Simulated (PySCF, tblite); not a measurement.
# C5H11GeN3: geometry, infrared bands and NMR shifts

Wanted: the infrared bands and NMR shifts of C5H11GeN3 (`CC(C)c1cnn[n]1[GeH3]`), by calculation.

The runs use tblite 0.8.0 and PySCF 2.14.0, with density-fitted response routines of our own; the level of theory stands in each step. All values are computed, except where a source is named. Atoms count from 0, in the outputs and in this text.

## Step 1: Starting geometry

20 atoms, charge 0, multiplicity 1; geometry from: force field or distance geometry start.

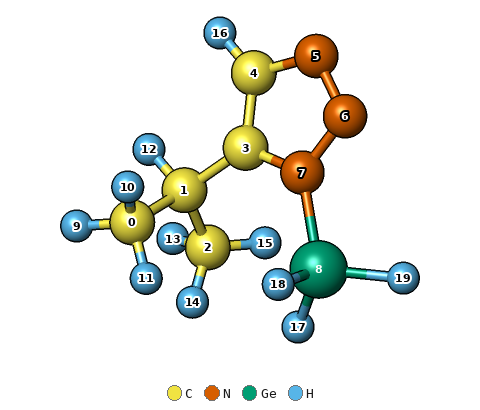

The starting geometry (carbon yellow, nitrogen orange, germanium teal, hydrogen blue), atoms numbered.

## Step 2: Optimising the geometry with GFN2-xTB

Job settings and geometry (Å):

```
{"job": {"kind": "relax", "xc": "GFN2-xTB", "basis": "xTB"}, "charge": 0, "multiplicity": 1}
C     -1.305300    -0.243100     1.343700
C     -1.083500     0.069900    -0.147500
C     -1.097000    -1.170500    -0.979800
C      0.094000     0.948500    -0.351600
C      0.023200     2.243200    -0.786700
N      1.308900     2.692100    -0.846600
N      2.134800     1.745500    -0.457400
N      1.410200     0.678600    -0.142700
Ge     2.087700    -0.924500     0.453500
H     -2.427200    -0.418500     1.430000
H     -1.008200     0.584900     1.990900
H     -0.827100    -1.165300     1.670700
H     -1.978200     0.675000    -0.406700
H     -2.117700    -1.220600    -1.458500
H     -1.048100    -2.051700    -0.334400
H     -0.375700    -1.175300    -1.795200
H     -0.846500     2.834700    -1.061000
H      1.350800    -2.181900    -0.032300
H      2.148900    -0.874500     1.994800
H      3.550900    -1.035500    -0.086400
```

Command:

```
> OMP_NUM_THREADS=1 python probes_run.py task.json out
```

This one command runs all jobs of the session in turn.

Log:

```text
step      E/eV     max force
  0    -734.08558    2.179
  1    -734.32250    0.948
  2    -734.39689    0.569
  3    -734.44216    0.536
  4    -734.47228    0.515
  5    -734.51163    0.565
  6    -734.54213    0.416
  7    -734.56267    0.270
  8    -734.57491    0.307
  9    -734.58816    0.435
 10    -734.60310    0.427
 11    -734.61444    0.287
 12    -734.62260    0.198
 13    -734.63011    0.216
 14    -734.63818    0.336
 15    -734.64709    0.354
 16    -734.65513    0.217
 17    -734.66104    0.197
 18    -734.66582    0.166
 19    -734.67014    0.202
 20    -734.67399    0.168
 21    -734.67782    0.182
 22    -734.68166    0.160
 23    -734.68495    0.131
 24    -734.68732    0.108
 25    -734.68919    0.137
 26    -734.69125    0.171
 27    -734.69362    0.145
 28    -734.69582    0.119
 29    -734.69754    0.107
 30    -734.69921    0.108
 31    -734.70133    0.124
 32    -734.70412    0.136
 33    -734.70747    0.151
 34    -734.71115    0.142
 35    -734.71507    0.158
 36    -734.71920    0.177
 37    -734.72299    0.169
 38    -734.72589    0.102
 39    -734.72822    0.124
 40    -734.73008    0.132
 41    -734.73094    0.161
 42    -734.73338    0.094
 43    -734.73498    0.088
 44    -734.73626    0.089
 45    -734.73773    0.089
 46    -734.73944    0.080
 47    -734.74115    0.091
 48    -734.74256    0.091
 49    -734.74404    0.106
 50    -734.74626    0.122
 51    -734.74907    0.123
 52    -734.75125    0.124
 53    -734.74979    0.265
 54    -734.75388    0.094
 55    -734.75479    0.089
 56    -734.75876    0.133
 57    -734.76093    0.141
 58    -734.76414    0.163
 59    -734.76670    0.144
 60    -734.76912    0.105
 61    -734.77079    0.096
 62    -734.77203    0.078
 63    -734.77304    0.071
 64    -734.77402    0.066
 65    -734.77472    0.060
 66    -734.77535    0.051
 67    -734.77585    0.064
 68    -734.77645    0.058
 69    -734.77719    0.070
 70    -734.77797    0.073
 71    -734.77862    0.055
 72    -734.77911    0.055
 73    -734.77955    0.050
 74    -734.78001    0.074
 75    -734.78054    0.090
 76    -734.78123    0.078
 77    -734.78197    0.050
 78    -734.78252    0.048
 79    -734.78292    0.057
 80    -734.78344    0.069
 81    -734.78411    0.069
 82    -734.78489    0.064
 83    -734.78545    0.047
 84    -734.78574    0.040
 85    -734.78594    0.032
 86    -734.78619    0.032
 87    -734.78653    0.044
 88    -734.78678    0.036
 89    -734.78701    0.037
 90    -734.78726    0.044
 91    -734.78765    0.057
 92    -734.78817    0.073
 93    -734.78865    0.057
 94    -734.78893    0.034
 95    -734.78908    0.035
 96    -734.78925    0.039
 97    -734.78952    0.043
 98    -734.78979    0.039
 99    -734.79001    0.039
100    -734.79017    0.032
101    -734.79034    0.030
102    -734.79054    0.032
103    -734.79077    0.030
104    -734.79100    0.034
105    -734.79123    0.038
106    -734.79157    0.054
107    -734.79209    0.070
108    -734.79278    0.068
109    -734.79347    0.058
110    -734.79400    0.049
111    -734.79440    0.043
112    -734.79480    0.046
113    -734.79524    0.064
114    -734.79561    0.056
115    -734.79582    0.027
116    -734.79588    0.047
117    -734.79596    0.020
118    -734.79601    0.015
119    -734.79608    0.020
120    -734.79615    0.025
121    -734.79621    0.019
122    -734.79626    0.016
123    -734.79630    0.016
124    -734.79635    0.016
125    -734.79640    0.018
126    -734.79644    0.011
127    -734.79646    0.012
128    -734.79647    0.010
```

The steps of the relaxation: (not every step is listed)

```
step  energy from step 0 (eV)  largest force (eV/Å)
   0                   0.0000                2.1794
   1                  -0.2369                0.9485
   2                  -0.3113                0.5691
   3                  -0.3566                0.5363
   4                  -0.3867                0.5152
   5                  -0.4260                0.5649
   6                  -0.4565                0.4162
   7                  -0.4771                0.2695
   8                  -0.4893                0.3068
  19                  -0.5846                0.2022
  30                  -0.6136                0.1079
  41                  -0.6454                0.1610
  52                  -0.6657                0.1245
  63                  -0.6875                0.0713
  74                  -0.6944                0.0742
  85                  -0.7004                0.0316
  96                  -0.7037                0.0389
 107                  -0.7065                0.0700
 118                  -0.7104                0.0146
 123                  -0.7107                0.0161
 124                  -0.7108                0.0159
 125                  -0.7108                0.0176
 126                  -0.7109                0.0114
 127                  -0.7109                0.0124
 128                  -0.7109                0.0099
```

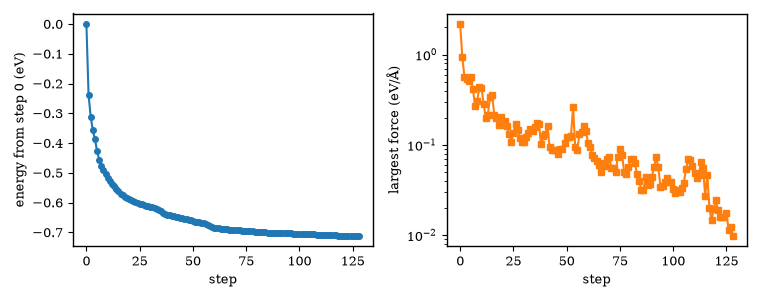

Energy and largest force along the relaxation.

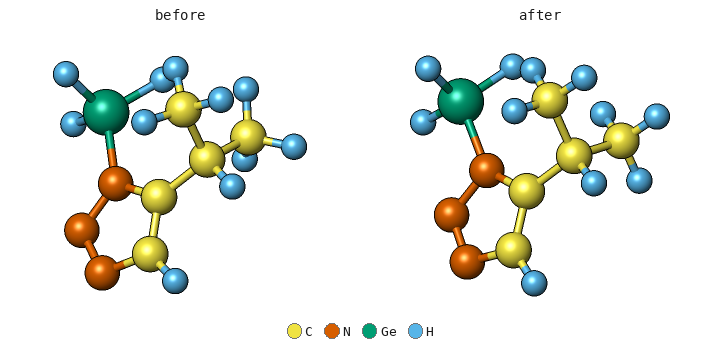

Before and after, at one scale.

Close pairs (by a distance rule), those that changed most:

```
   bond  before (Å)  after (Å)  change (Å)
Ge8–H19       1.564      1.481      -0.083
  C0–H9       1.139      1.088      -0.051
Ge8–H18       1.543      1.497      -0.047
  N5–N6       1.315      1.274      -0.041
 C2–H13       1.128      1.088      -0.041
Ge8–H17       1.536      1.499      -0.038
  C1–C2       1.494      1.531      +0.037
  N6–N7       1.328      1.348      +0.021
```

The end geometry stands in the next job.

## Step 3: Harmonic vibrations with GFN2-xTB

Job settings and geometry (Å):

```
{"job": {"kind": "ir", "xc": "GFN2-xTB", "basis": "xTB"}, "charge": 0, "multiplicity": 1}
C     -1.285008    -0.369544     1.320547
C     -1.230464     0.144589    -0.117486
C     -1.345670    -1.010499    -1.115856
C      0.017363     0.920849    -0.371977
C      0.197938     2.169414    -0.931271
N      1.515564     2.431315    -0.974030
N      2.148227     1.438953    -0.486709
N      1.272208     0.487204    -0.106374
Ge     2.177822    -0.895810     0.709430
H     -2.250776    -0.829951     1.515875
H     -1.144235     0.449188     2.024004
H     -0.507810    -1.117575     1.492500
H     -2.070737     0.829757    -0.277934
H     -2.275078    -1.552592    -0.957587
H     -0.514331    -1.703824    -0.991138
H     -1.331556    -0.634818    -2.136885
H     -0.528880     2.867492    -1.293531
H      1.580996    -2.194377     0.258731
H      1.999165    -0.730771     2.186122
H      3.570114    -0.688324     0.250533
```

Log:

```text
mode    cm-1     km/mol
  1      55.1      0.99
  2     110.7      1.43
  3     125.0      2.60
  4     139.8      1.09
  5     155.8      0.71
  6     206.4      1.00
  7     241.3      8.40
  8     246.8      2.25
  9     284.0      9.82
 10     353.8     15.79
 11     393.8      6.87
 12     498.1      6.21
 13     565.8     92.38
 14     582.3     71.45
 15     662.8     15.16
 16     682.8      1.25
 17     696.5      7.24
 18     747.2    261.98
 19     806.8    117.67
 20     823.6     45.88
 21     826.3    111.37
 22     929.3      0.38
 23     943.6      2.58
 24     960.2     11.87
 25     984.5      0.06
 26    1042.3     17.50
 27    1080.1     78.07
 28    1097.7     40.42
 29    1133.6      2.33
 30    1145.2      6.00
 31    1175.1      1.17
 32    1281.1     47.70
 33    1296.9      9.28
 34    1304.5      2.37
 35    1371.0     52.33
 36    1397.3      4.21
 37    1408.5     10.97
 38    1418.0     21.05
 39    1478.2      1.56
 40    1488.3      1.75
 41    1490.3      3.44
 42    1498.1      3.87
 43    1531.0      6.99
 44    1979.8    131.41
 45    2045.6    434.65
 46    2160.2    280.11
 47    2934.7     22.00
 48    2972.1     48.27
 49    3009.2     49.04
 50    3025.4     24.92
 51    3032.8      9.46
 52    3036.6     33.61
 53    3037.7     48.64
 54    3177.9     24.71
```

The strongest bands and the atoms that carry them (share of the mass-weighted mode):

| cm⁻¹ | km/mol | atoms |
| --- | --- | --- |
| 566 | 92.4 | H18 39 %, H17 39 % |
| 747 | 262.0 | H19 39 %, H17 32 %, H18 25 % |
| 807 | 117.7 | H19 46 %, H17 35 %, H18 17 % |
| 826 | 111.4 | H18 41 %, H17 24 %, H16 21 % |
| 1080 | 78.1 | N7 38 %, H16 29 %, N6 23 % |
| 1980 | 131.4 | H17 59 %, H18 35 % |
| 2046 | 434.6 | H18 61 %, H17 37 % |
| 2160 | 280.1 | H19 93 % |

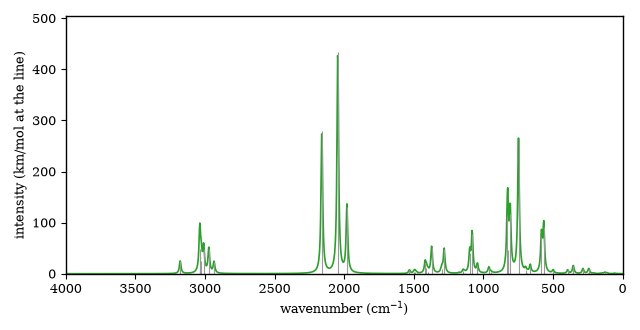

The infrared spectrum from these modes, unscaled. Lines are broadened to a width of 14 cm⁻¹ (Lorentzian).

## Step 4: NMR shieldings: PBE0/pcSseg-1

Same as in step 3 but for these lines:

```diff
@@ -1,2 +1,2 @@
-{"job": {"kind": "ir", "xc": "GFN2-xTB", "basis": "xTB"}, "charge": 0, "multiplicity": 1}
+{"job": {"kind": "nmr", "xc": "PBE0", "basis": "pcSseg-1"}, "charge": 0, "multiplicity": 1}
 C     -1.285008    -0.369544     1.320547
```

Level: GIAO PBE0/pcSseg-1 NMR shielding, non-relativistic, gas phase.

Log:

```text
coarse grid: 75872 points
cycle   1  E = -2437.3426440570  dE =  7.937e-01  |g| = 9.416e-01  |ddm| = 4.260e+00
cycle   2  E = -2437.2974134421  dE =  4.523e-02  |g| = 1.011e+00  |ddm| = 1.223e+00
cycle   3  E = -2437.4139769155  dE = -1.166e-01  |g| = 2.623e-01  |ddm| = 8.424e-01
cycle   4  E = -2437.4272878225  dE = -1.331e-02  |g| = 9.406e-02  |ddm| = 2.784e-01
cycle   5  E = -2437.4289061485  dE = -1.618e-03  |g| = 6.368e-03  |ddm| = 7.472e-02
cycle   6  E = -2437.4289112128  dE = -5.064e-06  |g| = 3.995e-03  |ddm| = 1.046e-02
cycle   7  E = -2437.4289143739  dE = -3.161e-06  |g| = 1.492e-03  |ddm| = 4.630e-03
final grid: 161152 points
cycle   8  E = -2437.4289015020  dE =  1.329e-06  |g| = 2.948e-03  |ddm| = 4.506e-03
cycle   9  E = -2437.4288953799  dE =  6.122e-06  |g| = 5.989e-03  |ddm| = 7.607e-03
cycle  10  E = -2437.4289034514  dE = -8.072e-06  |g| = 1.147e-04  |ddm| = 5.108e-03
cycle  11  E = -2437.4289034540  dE = -2.533e-09  |g| = 3.007e-05  |ddm| = 9.877e-05
cycle  12  E = -2437.4289034542  dE = -1.714e-10  |g| = 9.972e-06  |ddm| = 3.052e-05
converged SCF energy = -2437.4289034542

GIAO shielding tensors (ppm)
atom      isotropic    diamagn.    paramagn.     s11        s22        s33       span
  0 C      160.787     249.140     -88.353    149.724    152.565    180.073     30.349
  1 C      157.527     243.368     -85.841    149.369    160.030    163.183     13.814
  2 C      160.664     248.059     -87.395    146.514    152.076    183.401     36.887
  3 C       32.417     255.474    -223.057    -36.795      3.398    130.649    167.444
  4 C       51.290     253.877    -202.587    -23.999     62.477    115.392    139.391
  5 N     -131.511     330.218    -461.729   -378.603   -197.346    181.417    560.020
  6 N     -149.741     316.656    -466.397   -382.987   -149.331     83.096    466.083
  7 N       12.673     330.595    -317.922   -145.959     45.662    138.317    284.277
  8 Ge    1472.705    2757.019   -1284.313   1362.560   1452.723   1602.833    240.273
  9 H       30.163      30.451      -0.288     25.713     27.351     37.426     11.713
 10 H       30.258      31.076      -0.817     27.022     27.475     36.278      9.256
 11 H       30.241      32.541      -2.300     24.913     30.720     35.091     10.179
 12 H       28.541      32.458      -3.918     23.843     26.806     34.973     11.130
 13 H       30.379      30.257       0.122     26.449     27.014     37.674     11.226
 14 H       30.281      31.714      -1.434     24.963     31.565     34.313      9.350
 15 H       30.370      30.453      -0.083     26.022     28.259     36.828     10.807
 16 H       24.131      32.625      -8.494     21.677     22.860     27.858      6.181
 17 H       26.424      29.502      -3.078     18.960     24.049     36.261     17.301
 18 H       26.635      29.161      -2.525     19.870     22.750     37.287     17.417
 19 H       26.048      28.593      -2.545     18.139     21.835     38.170     20.031
```

Wall time 58 s (1 thread of Arm Neoverse V2, shared host); peak memory 1 GiB.

Shifts follow as δ = σ(reference) − σ, with reference shieldings (ppm) from runs at the same level and on the same kind of geometry: 1H TMS 31.72, 13C TMS 186.9, 15N NH3 267.7, 73Ge GeMe4 1331. The references are single molecules in the gas phase, so shifts against H2O, NH3, PH3, H3PO4 or CFCl3 are not on the usual liquid scales and can be off by tens of ppm. Atoms listed in one row are averaged.

```
                      atoms                                          environment  σ (ppm)  δ (ppm)
                         C3  substituted aromatic carbon next to a ring nitrogen     32.4    154.5
                         C4                  aromatic CH next to a ring nitrogen     51.3    135.6
                         C1                           sp3 CH on an aromatic ring    157.5     29.4
                     C0, C2                                        methyl carbon    160.7     26.2
                        H16   hydrogen on an aromatic CH next to a ring nitrogen    24.13     7.59
              H17, H18, H19                  hydrogen on a germanium bonded to N    26.37     5.35
                        H12            hydrogen on an sp3 CH on an aromatic ring    28.54     3.18
H9, H10, H11, H13, H14, H15                          hydrogen on a methyl carbon    30.28     1.43
                         N6                   pyridine-type nitrogen of an azole   -149.7    417.5
                         N5                   pyridine-type nitrogen of an azole   -131.5    399.2
                         N7                           pyrrole-type ring nitrogen     12.7    255.1
                        Ge8                           germanium bonded to N, 3 H     1473     -142
```

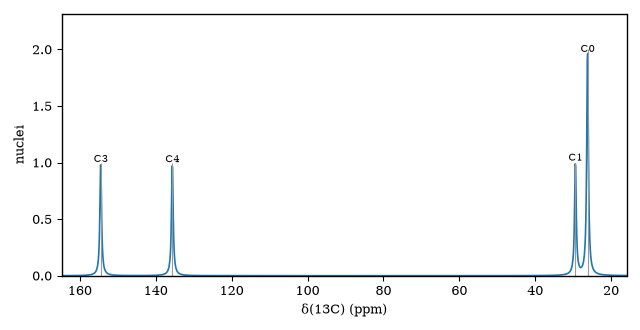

13C lines at the computed shifts, without couplings. Lines are broadened to a width of 0.51 ppm (Lorentzian).

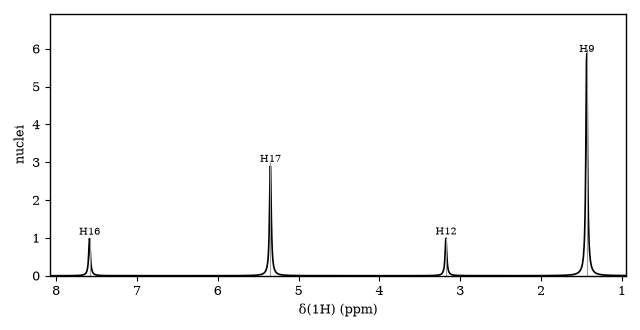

1H lines at the computed shifts, without couplings. Lines are broadened to a width of 0.02 ppm (Lorentzian).

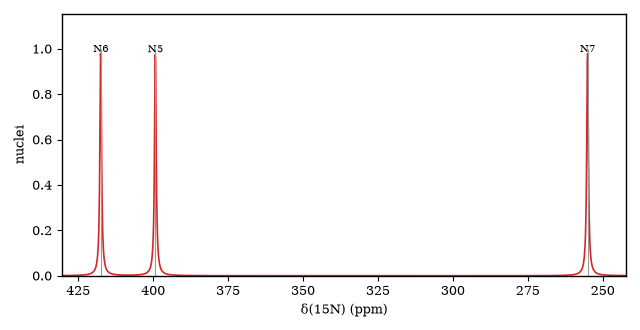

15N lines at the computed shifts, without couplings. Lines are broadened to a width of 0.65 ppm (Lorentzian).

Charges from the same density, by scheme (e):

```csv
atoms,Mulliken,IAO,Hirshfeld,ESP fit
"C0, C2",-0.21,-0.41,-0.12,-0.45
C1,-0.30,-0.11,-0.02,0.19
C3,0.27,0.04,0.03,-0.23
C4,-0.01,-0.14,-0.05,0.14
N5,-0.24,-0.18,-0.15,-0.31
N6,-0.05,-0.13,-0.09,-0.30
N7,-0.70,-0.23,-0.06,0.38
Ge8,0.48,0.64,0.39,0.33
```

Hirshfeld charges:

C0 -0.12; C1 -0.02; C2 -0.12; C3 0.03; C4 -0.05; N5 -0.15; N6 -0.09; N7 -0.06; Ge8 0.39; H9 0.05; H10 0.04; H11 0.03; H12 0.05; H13 0.04; H14 0.03; H15 0.04; H16 0.06; H17 -0.06; H18 -0.06; H19 -0.04

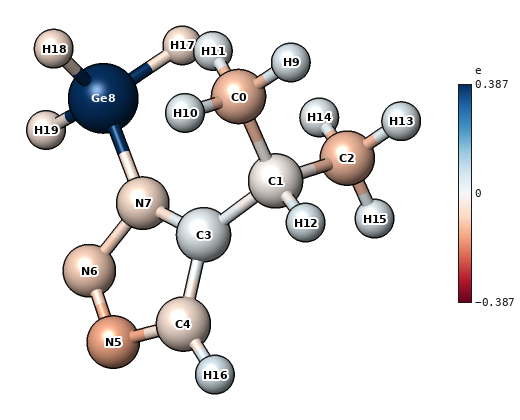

Hirshfeld charges, as colours on the atoms.

Mayer bond orders: C0–C1 1.03, C1–C2 1.02, C1–C3 0.96, C3–C4 1.48, C4–N5 1.35, N5–N6 1.51, N6–N7 1.15, N7–Ge8 0.61, N7–C3 1.05.

Ring of atoms C3, C4, N5, N6, N7: NICS(0) -12.2, NICS(1) -13.1, NICS(1)zz -32.3 ppm (means of both faces).

The fields below are evaluated on a grid from the run's orbitals.

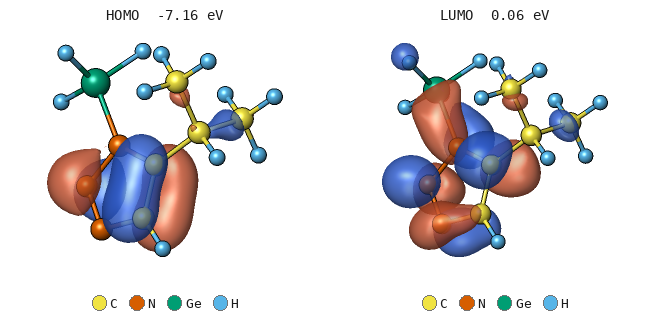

Frontier orbitals at PBE0/pcSseg-1; each surface holds 70 % of the orbital's density, blue and red mark the sign.

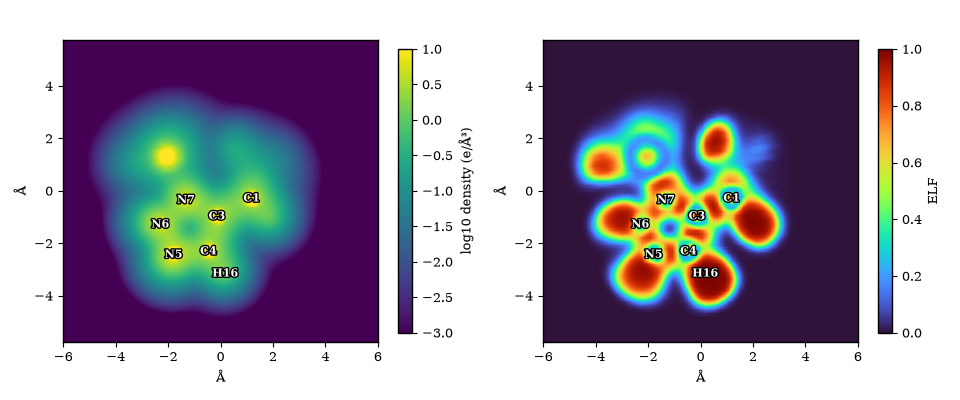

Density (left) and ELF (right) in a plane through or near 7 of the atoms.

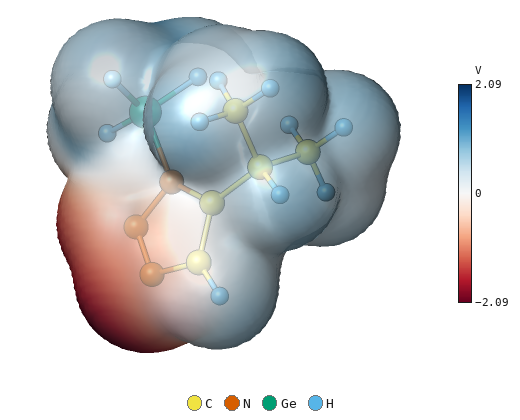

Electrostatic potential on the surface of density 0.002 e/bohr³; red is low, blue high. It runs from -2.09 V near N5 to 1.42 V near H17.

## Step 5: What came out

```
                                                               quantity                         value
                              strongest single infrared mode (GFN2-xTB)         2046 cm⁻¹, 435 km/mol
                                           zero-point energy (GFN2-xTB)                 95.9 kcal/mol
13C shifts against TMS (PBE0/pcSseg-1, means over atoms taken as alike)  154.5, 135.6, 29.4, 26.2 ppm
 1H shifts against TMS (PBE0/pcSseg-1, means over atoms taken as alike)    7.59, 5.35, 3.18, 1.43 ppm
                                 15N shifts against NH3 (PBE0/pcSseg-1)       417.5, 399.2, 255.1 ppm
                              73Ge shifts against GeMe4 (PBE0/pcSseg-1)                      -142 ppm
                                  surface potential, least and greatest            -2.09 V and 1.42 V
```

In words: Over 128 steps the energy fell by 0.711 eV; of the close pairs, Ge8–H19 changed most, 1.564 to 1.481 Å. No mode is imaginary among the 54: a minimum at this level. The strongest single mode, at 2046 cm⁻¹, moves mainly H18 and H17. Unscaled tight-binding wavenumbers are off by several per cent, some by more. Its intensities can rank the bands wrongly. At PBE0/pcSseg-1: Shielding is most anisotropic at N5 (span 560 ppm, paramagnetic term -462 ppm). NICS(1)zz of -32 ppm above the planar ring from C3 marks a diatropic (aromatic) ring current. Spin-orbit coupling is left out, which matters for shieldings and couplings at and beside the heavy atoms.
